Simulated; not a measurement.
**Ga2STe monolayer in a perpendicular field**

Wanted: the out-of-plane response of the Ga2STe monolayer. A positive field points along +c.

Calculated with an electronic-structure code; plane-wave DFT, PBE-D3(BJ), built-in PAW.

### Step 1. The starting structure

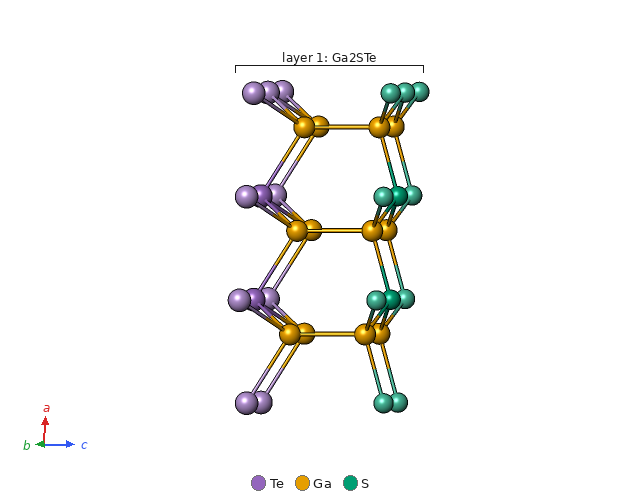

The starting structure, seen from the side, with the c axis across the page (tellurium purple, gallium orange, sulfur teal). 2×1×1 cells are drawn. Some periodic images of atoms are drawn too.

The cell holds 4 atoms: 1 Te, 2 Ga and 1 S. Cell: a = 3.845 Å, b = 3.845 Å, c = 39.951 Å, α = 90.0°, β = 90.0°, γ = 120.0°. Vacuum lies along c.

### Step 2. Relaxing the slab

The starting cell is a guess, so the in-plane lattice and the atoms are relaxed first, with the slab cut off from its images along the normal.

input.yaml

```yaml
crystal:
  lattice:
    - [3.8454, 0.0, 0.0]
    - [-1.9227, 3.3302140877, 0.0]
    - [0.0, 0.0, 39.9507218109]
  atoms:
    - { symbol: Te, position: [0.3333333333, 0.6666666667, 0.4442973542] }
    - { symbol: Ga, position: [0.0, 0.0, 0.4795887596] }
    - { symbol: Ga, position: [0.0, 0.0, 0.5406640015] }
    - { symbol: S, position: [0.3333333333, 0.6666666667, 0.5557026458] }
  periodic: [true, true, false]
kpoints:
  mp_grid: { grid: [12, 12, 1] }
hamiltonian:
  xc: pbe
  dispersion: d3bj
scf:
  occupations: { method: fermi_dirac, width: 0.05 }
  convergence: { dr2_threshold: 1.0e-09 }
relax:
  f_tol: 0.004
  max_steps: 90
  cell: {}
output:
  write_potential: true
  write_density: true
  volumetric_format: npy
```

Launch:

```bash
$ dft run input.yaml --threads 2 --pin off --max-ram 3072MiB --backend cpu --events-out ev --progress --plain --runs-dir out
```

Numbers of over 12 decimals in the logs are rounded to 6 here.

Output:

```text
Warning: relax.cell: scf.convergence.dr2_threshold = 1e-9 eV is looser than the 1.91549450332e-10 eV advised for a relaxation that steers and ends on the stress (1e-10 eV for each atom of the cell: 4, times the square of relax.cell.stress_2d_tol = 0.05 N/m over 14.5 Å (the atoms' height at the walk's start and 5 Å past either face), 3.460e-2 GPa, over a crystal's default 0.05). What an SCF threshold leaves in a stress goes as its square root, and in the free energy as the threshold itself, and one threshold admits the most on a small cell: [figures from the program's tests cut] Set scf.convergence.dr2_threshold to 1.91549450332e-10 eV or tighter. [rest of the remark cut]
Engine: dft, aarch64-unknown-linux-gnu
Pseudopotentials: kind: paw
Pseudopotential: Te, paw, valence charge 16, recommended cutoff 420 eV (normal), Te.paw
Pseudopotential: Ga, paw, valence charge 13, recommended cutoff 420 eV (normal), Ga.paw
Pseudopotential: S, paw, valence charge 6, recommended cutoff 420 eV (normal), S.paw
Functional definition: PBE
  parameter kappa = 0.804
  parameter beta = 0.066725
  exchange = pbe_x(kappa = kappa, mu = beta*pi^2/3)
  correlation = pbe_c(beta = beta)
Crystal: 4 atoms, lattice volume = 511.609 Å³
Basis set: ecut = 420 eV, 9937 PW (Γ), exchange–correlation on 54×54×540 points (8 copies of the dense FFT grid, shifted against one another)
Bands: 29, of which v1, the nominal top of the filled ones, is band 24 counted from 1 (23 counted from 0)
Symmetry: 6 space group operations
Space group: P3m1 (ITA 156), of the structure as read, at distance tolerance 8.0e-5 Å
k-points: 19 of 144 (time reversal used)
Non-local potential: Te, projectors of the file, l = 0: 2, l = 1: 2, l = 2: 2, l = 3: 2
Non-local potential: Ga, projectors of the file, l = 0: 2, l = 1: 2, l = 2: 3, l = 3: 1
Non-local potential: S, projectors of the file, l = 0: 2, l = 1: 2, l = 2: 2
PAW form: soft (Blöchl's): semilocal exchange-correlation on the pseudo side does not see the compensation charge
PAW one-centre angular grid: Te, 590 points (default); XC on 64 Gauss nodes
PAW one-centre angular grid: Ga, 590 points (default); XC on 64 Gauss nodes
PAW one-centre angular grid: S, 110 points (default); XC on 64 Gauss nodes
Initial density: superposition of atomic densities (neutral atoms: chi_scale 0, normalization atom), corrected by the library's trained network
Initial wavefunctions: pseudopotential atomic-orbital guess
Functional: x = pbe(κ = 0.804, μ = 0.219515), c = pbe(β = 0.066725)
SCF iter   1: F=—  HF=-15450.350111 eV  |F-HF|=—  |Δ(HF+E_count)|=         —  Δρ=1.01e-3  dr2=3.28e-2  ethr=1.77e-3  ⟨swp⟩=12.2  Hψ=3622  notcnv=0
preconditioner: auto → Resta (q_TF=auto, 1.839 Å⁻¹)  ε∞=1.5  [insulator: Δε(μ)=0.494 eV  Ē_g=13.962 eV  σ=0.050 eV  W_gap=0.99  n_scr=22 (ndim 8)  ℏωp=10.1 eV  f_vac=0.785  D(μ)=0.01/eV (n_scr^D=0)  ε∞_Penn≈1.5  vacuum switching on, ρ_ref=1.4e-2 e/Å³]
SCF iter   2: F=—  HF=-15450.363842 eV  |F-HF|=—  |Δ(HF+E_count)|=   1.37e-2  Δρ=1.49e-3  dr2=2.00e-1  ethr=6.83e-5  ⟨swp⟩=5.2  Hψ=1587  notcnv=0  defer=6
preconditioner: auto → LDOS  [metal: Δε(μ)=0.053 eV  Ē_g=13.960 eV  σ=0.050 eV  W_gap=0.24  n_scr=22 (ndim 8)  ℏωp=10.1 eV  f_vac=0.786  D(μ)=0.47/eV (n_scr^D=4)  β→1.0]
SCF iter   3: F=—  HF=-15450.350349 eV  |F-HF|=—  |Δ(HF+E_count)|=   1.35e-2  Δρ=5.15e-4  dr2=1.13e-2  ethr=6.83e-5  ⟨swp⟩=4.7  Hψ=957  notcnv=0  defer=7
SCF iter   4: F=—  HF=-15450.349399 eV  |F-HF|=—  |Δ(HF+E_count)|=   9.50e-4  Δρ=2.57e-4  dr2=2.82e-3  ethr=2.36e-5  ⟨swp⟩=2.9  Hψ=1051  notcnv=0  defer=5
SCF iter   5: F=—  HF=-15450.348868 eV  |F-HF|=—  |Δ(HF+E_count)|=   5.31e-4  Δρ=5.84e-5  dr2=6.22e-5  ethr=5.87e-6  ⟨swp⟩=2.8  Hψ=742  notcnv=0  defer=5
SCF iter   6: F=—  HF=-15450.348847 eV  |F-HF|=—  |Δ(HF+E_count)|=   2.09e-5  Δρ=2.31e-5  dr2=7.12e-6  ethr=1.30e-7  ⟨swp⟩=3.4  Hψ=1229  notcnv=0  defer=5
SCF iter   7: F=—  HF=-15450.348848 eV  |F-HF|=—  |Δ(HF+E_count)|=   7.20e-7  Δρ=7.79e-6  dr2=3.95e-7  ethr=1.48e-8  ⟨swp⟩=3.6  Hψ=1286  notcnv=0  defer=5
SCF iter   8: F=—  HF=-15450.348859 eV  |F-HF|=—  |Δ(HF+E_count)|=   1.13e-5  Δρ=2.60e-6  dr2=6.59e-8  ethr=8.24e-10  ⟨swp⟩=2.7  Hψ=1061  notcnv=0  defer=5
SCF iter   9: F=—  HF=-15450.348859 eV  |F-HF|=—  |Δ(HF+E_count)|=   2.29e-8  Δρ=7.99e-7  dr2=4.39e-9  ethr=1.37e-10  ⟨swp⟩=3.0  Hψ=1172  notcnv=0  defer=5
SCF iter  10: F=-15450.348859 eV  HF=-15450.348859 eV  |F-HF|=1.80e-9  |Δ(HF+E_count)|=   1.73e-8  Δρ=2.71e-7  dr2=4.16e-10  ethr=2.08e-12  ⟨swp⟩=11.3  Hψ=4291  notcnv=0
SCF 1 converged in 10 iterations: F = -15450.348859 eV  dr2 = 4.16e-10
  greatest PAW one-centre occupation: 0.998 electrons in one spin orbital (limit 2), on the Te atom at site 0 (counted from 0), in its partial waves of l = 2
relax step   1: F+E_penalty+E_count = -15450.34885923 eV  Δ(F+E_penalty+E_count) = +0.000e0 eV  max|allowed force component| = 1.685e0 eV/Å  Δτ_max = 0.0000 Å  P = +3.775 N/m  Ω = 511.609 Å³  fix = [c, alpha, beta]  reactions: c +0.000 N/m  (10 SCF iters, accepted)
Crystal: 4 atoms, lattice volume = 515.253 Å³
Basis set: ecut = 420 eV, 10129 PW (Γ), exchange–correlation on 54×54×540 points (8 copies of the dense FFT grid, shifted against one another)
Initial density: handed on by an earlier stage of this run
Initial wavefunctions: those handed on with the density
iter 1 solved again at ethr=4.56e-4 eV; its pass at ethr=3.10e-3 eV (dr2=2.19e-1 eV) is discarded
SCF iter   1: F=—  HF=-15450.706889 eV  |F-HF|=—  |Δ(HF+E_count)|=         —  Δρ=3.59e-3  dr2=2.38e-1  ethr=4.56e-4  ⟨swp⟩=2.0  Hψ=3833  notcnv=0
preconditioner: auto → Resta (q_TF=auto, 1.837 Å⁻¹)  ε∞=1.5  [insulator: Δε(μ)=0.510 eV  Ē_g=13.848 eV  σ=0.050 eV  W_gap=0.99  n_scr=22 (ndim 8)  ℏωp=10.1 eV  f_vac=0.783  D(μ)=0.01/eV (n_scr^D=0)  ε∞_Penn≈1.5  vacuum switching on, ρ_ref=1.4e-2 e/Å³]
SCF iter   2: F=—  HF=-15450.751562 eV  |F-HF|=—  |Δ(HF+E_count)|=   4.47e-2  Δρ=3.74e-3  dr2=7.32e-1  ethr=4.56e-4  ⟨swp⟩=6.2  Hψ=1317  notcnv=0  defer=4  recentre
SCF iter   3: F=—  HF=-15450.679948 eV  |F-HF|=—  |Δ(HF+E_count)|=   7.16e-2  Δρ=2.31e-3  dr2=5.40e-2  ethr=4.56e-4  ⟨swp⟩=5.5  Hψ=1119  notcnv=0  defer=12
SCF iter   4: F=—  HF=-15450.672129 eV  |F-HF|=—  |Δ(HF+E_count)|=   7.82e-3  Δρ=9.26e-4  dr2=2.41e-3  ethr=1.12e-4  ⟨swp⟩=3.8  Hψ=1186  notcnv=0  defer=10
SCF iter   5: F=—  HF=-15450.672068 eV  |F-HF|=—  |Δ(HF+E_count)|=   6.11e-5  Δρ=1.54e-4  dr2=1.33e-4  ethr=5.01e-6  ⟨swp⟩=2.7  Hψ=791  notcnv=0  defer=8
SCF iter   6: F=—  HF=-15450.672079 eV  |F-HF|=—  |Δ(HF+E_count)|=   1.03e-5  Δρ=4.78e-5  dr2=1.06e-5  ethr=2.77e-7  ⟨swp⟩=2.8  Hψ=985  notcnv=0  defer=8
[...]
SCF iter   4: F=—  HF=-15450.682374 eV  |F-HF|=—  |Δ(HF+E_count)|=   2.58e-3  Δρ=6.46e-4  dr2=4.68e-3  ethr=6.24e-5  ⟨swp⟩=3.3  Hψ=821  notcnv=0  defer=4
SCF iter   5: F=—  HF=-15450.681723 eV  |F-HF|=—  |Δ(HF+E_count)|=   6.50e-4  Δρ=2.98e-4  dr2=7.32e-4  ethr=9.75e-6  ⟨swp⟩=2.1  Hψ=633  notcnv=0  defer=4
SCF iter   6: F=—  HF=-15450.681686 eV  |F-HF|=—  |Δ(HF+E_count)|=   3.76e-5  Δρ=6.73e-5  dr2=1.56e-5  ethr=1.53e-6  ⟨swp⟩=3.1  Hψ=976  notcnv=0  defer=4
SCF iter   7: F=—  HF=-15450.681624 eV  |F-HF|=—  |Δ(HF+E_count)|=   6.18e-5  Δρ=2.09e-5  dr2=2.18e-6  ethr=3.26e-8  ⟨swp⟩=3.1  Hψ=1146  notcnv=0  defer=4
SCF iter   8: F=—  HF=-15450.681638 eV  |F-HF|=—  |Δ(HF+E_count)|=   1.44e-5  Δρ=7.08e-6  dr2=2.02e-7  ethr=4.55e-9  ⟨swp⟩=2.9  Hψ=1224  notcnv=0  defer=4
SCF iter   9: F=—  HF=-15450.681638 eV  |F-HF|=—  |Δ(HF+E_count)|=   7.75e-9  Δρ=1.88e-6  dr2=1.37e-8  ethr=4.21e-10  ⟨swp⟩=2.7  Hψ=1083  notcnv=0  defer=4
SCF iter  10: F=—  HF=-15450.681638 eV  |F-HF|=—  |Δ(HF+E_count)|=   1.05e-8  Δρ=6.03e-7  dr2=3.85e-9  ethr=2.86e-11  ⟨swp⟩=2.9  Hψ=1109  notcnv=0  defer=4
SCF iter  11: F=-15450.681638 eV  HF=-15450.681638 eV  |F-HF|=7.09e-11  |Δ(HF+E_count)|=  5.46e-10  Δρ=2.41e-7  dr2=3.01e-10  ethr=2.08e-12  ⟨swp⟩=9.2  Hψ=4567  notcnv=0
SCF 3 converged in 11 iterations: F = -15450.681638 eV  dr2 = 3.01e-10
relax step   3: F+E_penalty+E_count = -15450.68163817 eV  Δ(F+E_penalty+E_count) = -9.590e-3 eV  max|allowed force component| = 4.724e-1 eV/Å  Δτ_max = 0.1549 Å  P = -0.366 N/m  Ω = 506.895 Å³  energy of the carried Pulay correction = +1.905e-4 eV  fix = [c, alpha, beta]  reactions: c -0.000 N/m  (11 SCF iters, accepted)
[...]
relax step   4: F+E_penalty+E_count = -15450.70557236 eV  Δ(F+E_penalty+E_count) = -2.393e-2 eV  max|allowed force component| = 5.320e-2 eV/Å  Δτ_max = 0.0813 Å  P = +0.036 N/m  Ω = 512.786 Å³  energy of the carried Pulay correction = -4.725e-5 eV  fix = [c, alpha, beta]  reactions: c +0.000 N/m  (11 SCF iters, accepted)
[...]
relax step   5: F+E_penalty+E_count = -15450.70574673 eV  Δ(F+E_penalty+E_count) = -1.744e-4 eV  max|allowed force component| = 4.782e-3 eV/Å  Δτ_max = 0.0048 Å  P = +0.004 N/m  Ω = 512.497 Å³  energy of the carried Pulay correction = -3.566e-5 eV  fix = [c, alpha, beta]  reactions: c +0.000 N/m  (8 SCF iters, accepted)
[...]
relax step   6: F+E_penalty+E_count = -15450.70574852 eV  Δ(F+E_penalty+E_count) = -1.797e-6 eV  max|allowed force component| = 3.040e-4 eV/Å  Δτ_max = 0.0002 Å  P = -0.001 N/m  Ω = 512.480 Å³  energy of the carried Pulay correction = -3.500e-5 eV  fix = [c, alpha, beta]  reactions: c -0.000 N/m  (5 SCF iters, accepted)
Initial wavefunctions: pseudopotential atomic-orbital guess (no wavefunctions were taken with the density)
iter 1 solved again at ethr=1.07e-6 eV; its pass at ethr=3.10e-3 eV (dr2=5.14e-4 eV) is discarded
SCF iter   1: F=—  HF=-15450.704866 eV  |F-HF|=—  |Δ(HF+E_count)|=         —  Δρ=4.07e-5  dr2=1.81e-7  ethr=1.07e-6  ⟨swp⟩=5.3  Hψ=5884  notcnv=0
eigensolver tolerance schedule: the retry pair's looser diagonalisation over-reported the residual by 2841.97 of it (diagonalisation noise at 56.63 of the residual, at the tolerance the schedule requests for it); recorded, not acted on — ethr = c·dr2/N_el stays at c = 1.0e-1
SCF iter   2: F=—  HF=-15450.705462 eV  |F-HF|=—  |Δ(HF+E_count)|=   5.96e-4  Δρ=2.04e-5  dr2=4.61e-8  ethr=3.77e-10  ⟨swp⟩=4.1  Hψ=1573  notcnv=0
SCF iter   3: F=—  HF=-15450.705771 eV  |F-HF|=—  |Δ(HF+E_count)|=   3.09e-4  Δρ=2.18e-6  dr2=1.72e-8  ethr=9.61e-11  ⟨swp⟩=3.4  Hψ=1180  notcnv=0
SCF iter   4: F=—  HF=-15450.705778 eV  |F-HF|=—  |Δ(HF+E_count)|=   6.63e-6  Δρ=5.91e-7  dr2=1.17e-8  ethr=3.58e-11  ⟨swp⟩=2.8  Hψ=1128  notcnv=0
SCF iter   5: F=-15450.705779 eV  HF=-15450.705778 eV  |F-HF|=3.80e-7  |Δ(HF+E_count)|=   7.22e-7  Δρ=2.88e-7  dr2=9.57e-10  ethr=2.08e-12  ⟨swp⟩=14.8  Hψ=4661  notcnv=0
SCF 7 converged in 5 iterations: F = -15450.705779 eV  dr2 = 9.57e-10
relax step   7: F+E_penalty+E_count = -15450.70577870 eV  Δ(F+E_penalty+E_count) = -3.017e-5 eV  max|allowed force component| = 2.938e-4 eV/Å  Δτ_max = 0.0000 Å  P = -0.002 N/m  Ω = 512.480 Å³  fix = [c, alpha, beta]  reactions: c -0.000 N/m  stress off target by 1.56e-3 N/m on what of the cell is left free  SCF on the basis re-selected at this cell (its energy is not comparable with the rows above)  (5 SCF iters)
basis re-selected at this cell: Δ(F+E_penalty+E_count) = -3.017e-5 eV, ΔP = -0.001 N/m vs the last step (what re-selecting the basis moved, of the pressure what is left beyond the Pulay correction that the steps carried, after the strain that the cell walked since its last selection, with what the two solves' SCF thresholds leave and, on support functions, any second-order correction that the steps lacked; it is no m [...]
WARN: The input density's exchange-correlation potential varies sharply where the density is thin. Do not read a vacuum level from v_tot or v_xc, or from such a field of the output density. On a cell that repeats whose density bears no net charge and no dipole along the vacuum's axis use v_es (v_loc + v_h of the components); under efield.dipole_correction with no amplitude use v_es + v_field, which holds any external [...]
SCF converged after 5 iterations
Free energy (F): -15450.705779 eV
Harris-Foulkes:  -15450.705778 eV  (|F-HF|=3.80e-7)
Internal energy: -15450.705776 eV  (E = F + TS)
E sigma→0 (E₀):  -15450.705777 eV
Entropy (-TS):   -0.000003 eV (-0.001 meV/atom)
Fermi energy:    -4.573637 eV
--- Per-component energies (eV) ---
  E_band       = -1001.225471
  E_kinetic    = 516.930458
  E_local      = -132766.625671  (includes V_loc(G=0)·N_el)
  E_nonlocal   = 567.533439
  E_hartree    = 66096.954408
  E_xc         = -358.540507
  E_vxc        = -306.013430  (∫ρ·V_xc dr)
  E_paw        = -9240.054571  (= ΣΔE_a)
  E_vpaw       = -1206.959959  (= ΣTr[D̂ρ^β])
  E_aug_tail   = -0.000398  (compensation charges beyond the density's cutoff)
  E_ewald      = 59733.996822
  E_disp       = -0.899755  (pairwise vdW)
  E_smearing   = -0.000003  (= −TS)
  E_closure    = 0.000000  (closes the sum)
  Σ components = -15450.705779   (vs F -15450.705779, Δ=0.00e0)
--- Forces (eV/Å), atoms counted from 1 ---
  atom   1  Te    -0.00000000     0.00000000     0.00029317
  atom   2  Ga     0.00000000    -0.00000000    -0.00018333
  atom   3  Ga     0.00000000    -0.00000000    -0.00006332
  atom   4  S      0.00000000     0.00000000    -0.00004920
  max |Σ_I F_I| component: 2.68e-6 eV/Å
--- 2D stress c σ (N/m, compression-positive) ---
       -0.001565      -0.000000       0.000000
       -0.000000      -0.001565       0.000000
        0.000000       0.000000      -0.000000
  P = ½ c Tr σ = -0.0016 N/m
--- Band table (eV; the first three rows and the last of 19) ---
  k-point 0: bands = [... 20 lower, -7.2277, -5.9231, -5.0398, -5.0398, -4.1461, -2.0724, -1.3124, -1.3124, ... 1 higher]
  k-point 1: bands = [... 20 lower, -7.3113, -5.9112, -5.6642, -5.2007, -3.7858, -1.8116, -1.4180, -1.1666, ... 1 higher]
  k-point 2: bands = [... 20 lower, -7.5236, -6.9458, -5.7813, -5.5769, -3.2443, -2.3434, -1.0461, -0.8569, ... 1 higher]
  k-point 18: bands = [... 20 lower, -8.9159, -7.7736, -7.2890, -6.9263, -3.2543, -2.6789, -0.9691, -0.3597, ... 1 higher]
  the weakly bound empty levels are not read free of the cell's end (no_gap_told)
--- Relaxed structure (6 steps of the walk, 6 accepted, 1 SCFs on fresh bases) ---
  F+E_penalty+E_count = -15450.70577870 eV   max|allowed force component| = 2.938e-4 eV/Å   (the final SCF, on the basis selected at the relaxed cell)
  cell:  # Å, volume = 512.4803 Å³
    - [3.848672, 0.0, 0]
    - [-1.924336, 3.333048, 0]
    - [0, 0, 39.9507218109]
  atoms:
    - { symbol: Te, position: [0.333333, 0.666667, 0.442394] }
    - { symbol: Ga, position: [0, -3.700743415524894e-17, 0.477075] }
    - { symbol: Ga, position: [0, -3.700743415524894e-17, 0.538263] }
    - { symbol: S, position: [0.333333, 0.666667, 0.562521] }
```

The job ended after 3.2 min (2 threads of Arm Neoverse N1, shared host; peak memory 0.81 GiB).

Step by step:

```
step  energy less that of the first step (eV)  largest force component (eV/Å)  volume (Å³)
   1                                   0.0000                          1.6849       511.61
   2                                  -0.3232                          0.6253       515.25
   3                                  -0.3328                          0.4724       506.89
   4                                  -0.3567                          0.0532       512.79
   5                                  -0.3569                          0.0048       512.50
   6                                  -0.3569                          0.0003       512.48
  7*                                  -0.3569                          0.0003       512.48
```

Relaxation steps marked * repeat the geometry before them on a plane-wave basis chosen anew for their cell, so energy and pressure can jump there.

Forces are held to the 6 operations that the run works with; a distortion that breaks them can't arise in this run.

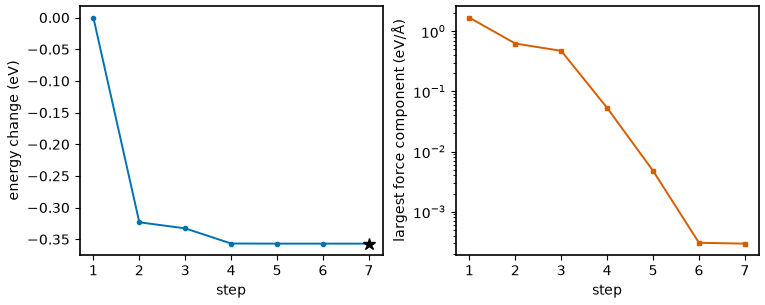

Energy and largest force along the relaxation. Stars mark steps on a basis chosen anew.

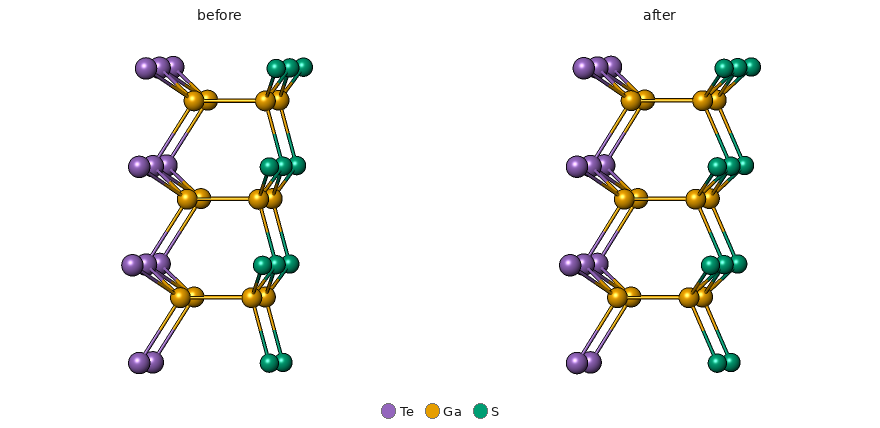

The structure before and after the relaxation, drawn at the same scale.

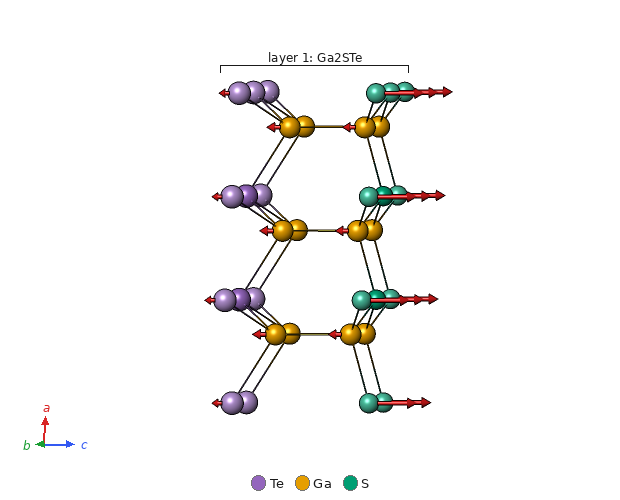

Displacements in the relaxation, exaggerated, measured against the changing cell; the longest in the cell stands for 0.27 Å. 2×1×1 cells are drawn. Some periodic images of atoms are drawn too.

```csv
cell as run,before,after,change
a (Å),3.845,3.849,+0.1 %
b (Å),3.845,3.849,+0.1 %
```

The atoms that moved most (Å, along periodic axes as changes of fractional coordinates times the final cell, across vacuum about the mean position):

| atom | dx | dy | dz | length |
| --- | --- | --- | --- | --- |
| S4 | 0.000 | 0.000 | 0.272 | 0.272 |
| Ga2 | 0.000 | 0.000 | -0.100 | 0.100 |
| Ga3 | 0.000 | 0.000 | -0.096 | 0.096 |
| Te1 | 0.000 | 0.000 | -0.076 | 0.076 |

The relaxed structure:

```cif
data_structure
_symmetry_space_group_name_H-M 'P 1'
_symmetry_Int_Tables_number 1
_cell_length_a 3.8487
_cell_length_b 3.8487
_cell_length_c 39.9507
_cell_angle_alpha 90.000
_cell_angle_beta 90.000
_cell_angle_gamma 120.000
_cell_volume 512.48
loop_
_atom_site_label
_atom_site_type_symbol
_atom_site_fract_x
_atom_site_fract_y
_atom_site_fract_z
_atom_site_occupancy
Te1 Te 0.33333 0.66667 0.44239 1
Ga2 Ga 0.00000 0.00000 0.47707 1
Ga3 Ga 0.00000 0.00000 0.53826 1
S4 S 0.33333 0.66667 0.56252 1
```

The lattice constant a goes from 3.845 to 3.849 Å.

[end of part 1 of 2]

[Logs are printed without paths, hosts, clocks, repeated set-up lines and the standing remarks that a program may print on its own settings, such as how far it seeks lower states.]

[Hosts, paths, dates, database ids (printed as entryN), source tags and the programs' standing remarks are cut or masked in the printed files.]

[Maps of the electrostatic potential energy from the program leave out the sawtooth potential of an applied field or a dipole correction, so their vacuum need not be flat; planar profiles and work functions include it.]
